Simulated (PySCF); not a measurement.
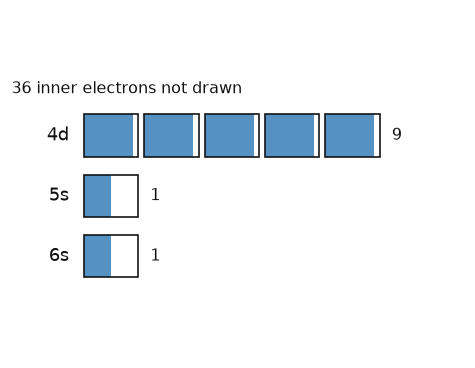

**Figure 1.** The outer shells of the nominal configuration: a box for each of the 2l + 1 orbitals, shaded by the share of the shell that is filled, with the electron count at the right.

## Atomic calculation for Ag

Ag, configuration 1s2 2s2 2p6 3s2 3p6 3d10 4s2 4p6 4d9 5s1 6s1, multiplicity 4. Computed at this level: unrestricted LDA, ANO-RCC-VTZP, spin-free X2C-1e, Gaussian nucleus (PySCF).

### Key numbers

```
      quantity                      value
       outcome                  converged
  total energy         −5309.3360 hartree
          ⟨S²⟩                      3.750
          ⟨L²⟩                       6.01
SCF iterations                          6
      hardware  1 CPU thread, shared host
      CPU time      1 s (integrals apart)
```

### Notes

The driver held the occupations shell by shell, and empty p levels lie below the filled 6s. This is not the ground configuration of the species.

### Input
```python
from pyscf import gto, scf, dft, mp, cc
import basis_set_exchange as bse
mol = gto.M(atom="Ag 0 0 0", charge=0, spin=3, symmetry="D2h",
            basis=gto.basis.parse(bse.get_basis("ANO-RCC-VTZP", elements=["Ag"], fmt="nwchem")),
            nucmod="G")
mf = dft.UKS(mol, xc="LDA,VWN").sfx2c1e()
mf.irrep_nelec = {'Ag': (10, 7), 'B1g': (2, 2), 'B2g': (2, 2), 'B3g': (2, 2), 'B1u': (3, 3), 'B2u': (3, 3), 'B3u': (3, 3)}
mf.kernel()
```

The script is an equivalent of what the driver set up; the driver started from orbitals of its own, so the log can be shorter than this script's would be, and it computed the properties (radii, ⟨L²⟩, response) afterwards. It held the occupations shell by shell, which the script's counts by irreducible representation don't always enforce.

### The program's output (extracts)
```
damping factor = 0
level_shift factor = 0
DIIS = <class 'pyscf.scf.diis.CDIIS'>
diis_start_cycle = 1
diis_space = 10
diis_damp = 0
SCF conv_tol = 1e-09
SCF conv_tol_grad = None
number electrons alpha = 25  beta = 22
XC functionals = LDA,VWN
    P. A. M. Dirac.,  Math. Proc. Cambridge Philos. Soc. 26, 376 (1930)
    F. Bloch.,  Z. Phys. 57, 545 (1929)
    S. H. Vosko, L. Wilk, and M. Nusair.,  Can. J. Phys. 58, 1200 (1980)
cycle= 1 E= -5309.33400593495  delta_E= -0.0262  |g|= 0.109  |ddm|= 0.171
cycle= 2 E= -5309.33243662976  delta_E= 0.00157  |g|= 0.142  |ddm|= 0.0854
cycle= 3 E= -5309.33597109228  delta_E= -0.00353  |g|= 0.00937  |ddm|= 0.0491
cycle= 4 E= -5309.33598513697  delta_E= -1.4e-05  |g|= 0.000662  |ddm|= 0.00263
cycle= 5 E= -5309.33598522637  delta_E= -8.94e-08  |g|= 9.95e-06  |ddm|= 0.000271
cycle= 6 E= -5309.3359852264  delta_E= -3.09e-11  |g|= 3.56e-06  |ddm|= 8.28e-06
converged SCF energy = -5309.3359852264  <S^2> = 3.7503454  2S+1 = 4.0001727
```

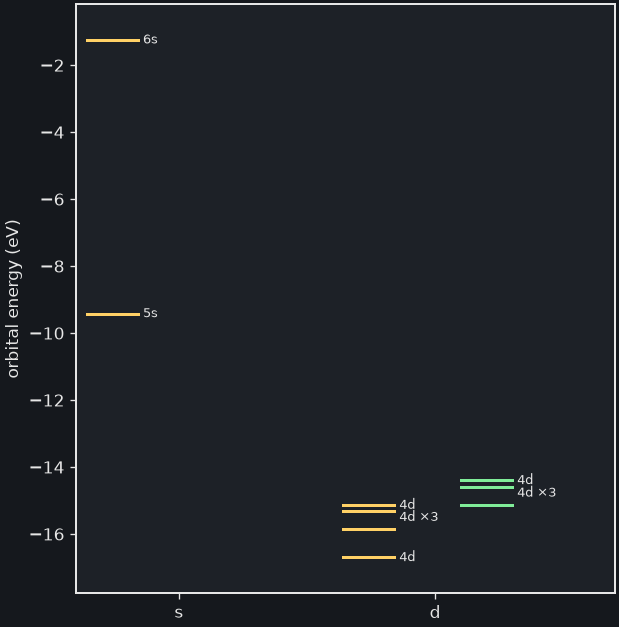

**Figure 2.** Orbital energies of the mean field, from the top down to −16.7 eV, by angular momentum, α spin at the left of each column and β at the right; ×n counts the orbitals under one label. Empty levels that the record names by l alone aren't drawn. The highest filled orbital is 6s α at −1.26 eV, the lowest empty one d β at −14.9 eV.
